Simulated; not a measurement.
The U¹³⁺ ion; electrons: [Kr] 4d10 4f14 5s1 5p6 5d10 6s2 (high spin). Theory: scalar-relativistic Kohn-Sham, BLYP, spin-polarised, spherical densities, finite nucleus (computed with the in-house radial solver).

```
Z 92
configuration [Kr] 4d10 4f14 5s1 5p6 5d10 6s2
relativity scalar-relativistic
functional b88,lyp
spin polarised
nucleus finite rms 5.8571 fm
c 137.035999084
```

Wanted: the radial spin density.

The curve integrates to 1 unpaired electron, held by 5s (+1). Its largest value, 2.36 electrons/bohr, lies near r = 0.63 bohr. Regions of the opposite sign hold 0.0034 electrons in all, from the polarisation of filled shells.

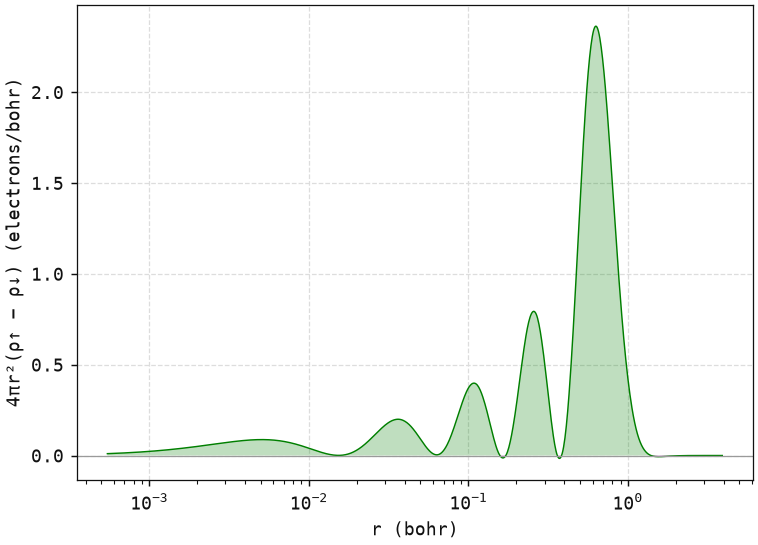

Run time: the run behind this took 0.22 s of wall time on one thread (processor not recorded).
